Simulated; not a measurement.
## Tl2S (model cell, started as antifluorite), mode at q = (0, -0.5, -0.5) of 63.8i cm⁻¹, pattern of space group no. 11: energy from the parent against largest atomic shift, fitted and tested on a withheld row

System: Tl2S (model cell, started as antifluorite), mode at q = (0, -0.5, -0.5) of 63.8i cm⁻¹, pattern of space group no. 11, 2 S and 4 Tl in the cell. Cell as run: a = 4.970, b = 4.970, c = 7.029 Å, angles 90.0, 90.0, 90.0°, 6 atoms. From the study “Tl2S (model cell, started as antifluorite): a soft mode frozen in”.

Method: DFT LDA, scalar-relativistic, plane waves, PAW. Settings shared by all rows: cutoff 420 eV, Gaussian occupations, smearing width 0.01 eV. Each path keeps the symmetry of its pattern, so a lower phase may lie along a pattern not tried. Spin-orbit coupling is left out, which can matter for the heavy elements here. The starting cell was built on a prototype and not taken from a measurement, so the phase need not exist.

Results; the value marked ? is withheld:

```csv
largest atomic shift (Å),energy from the parent (meV/atom)
0,0.000
0.04,-0.180
0.08,-0.685
0.14,-1.873
0.22,-3.870
0.32,-6.930
0.45,?
0.6,-5.785
```

Q: Choose a law, fit it, and give the withheld energy from the parent (largest atomic shift = 0.45 Å).

**Law.** Measured from the parent, where it is zero, the energy is expanded in even powers of the amplitude, as for a mode whose two signs are alike. In symbols, E = c2 u² + c4 u⁴ + c6 u⁶, with energy from the parent in meV/atom.

**Fit.** Least squares on 6 rows gives c2 = -95.9813, c4 = 300.771 and c6 = -218.875.

```csv
largest atomic shift (Å),computed,fit,computed − fit
0.04,-0.180,-0.1528,-0.0272
0.08,-0.685,-0.6020,-0.0830
0.14,-1.873,-1.7673,-0.1057
0.22,-3.870,-3.9657,0.0957
0.32,-6.930,-6.9097,-0.0203
0.6,-5.785,-5.7852,0.0002
```

The quadratic term is negative, so the parent is unstable along this mode; the fit's minimum lies at u = 0.454 Å, 8.92 meV/atom down.

**Prediction.** At largest atomic shift = 0.45 Å the law predicts -8.9202 meV/atom. The computed value is -9.275 meV/atom, 0.3548 below the prediction (4.0 % of it). The row lies between fitted rows, so this is an interpolation. The miss is 5.2 times the rms residual of the fit, 0.0688.

So the prediction fails: the law follows the fitted rows but not this one.

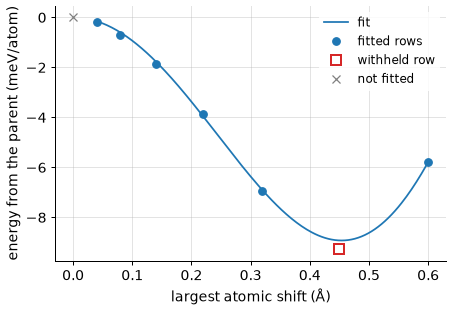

The rows, the fitted law and the withheld row.

Measured cost of this study's runs, whether or not they are used above (LDA, Tl2S, cutoff 420 eV), all on 4 threads of AMD EPYC 7R43 (Zen 3), shared host:

| run | atoms | k-mesh | q-mesh | runs | wall time |
| --- | --- | --- | --- | --- | --- |
| SCF | 3 | 4×4×4 | – | 1 | 0.98 s |
| cell relaxation | 3 | 8×8×8 | – | 3 | 4.1 to 9.7 s each |
| DFPT phonons | 3 | 8×8×8 | 2×2×2 | 1 | 4.7 min |
| SCF | 6 | 6×6×6 | – | 25 | 5.6 to 34 s each |
| cell relaxation | 6 | 6×6×6 | – | 2 | 54 s to 3.9 min each |
| DFPT phonons | 6 | 6×6×6 | – | 2 | 2.6 to 3.4 min each |

[Logs are printed without paths, hosts, clocks, repeated set-up lines and the standing remarks that a program may print on its own settings, such as how far it seeks lower states.]

[Hosts, paths, dates, database ids (printed as entryN), source tags and the programs' standing remarks are cut or masked in the printed files.]
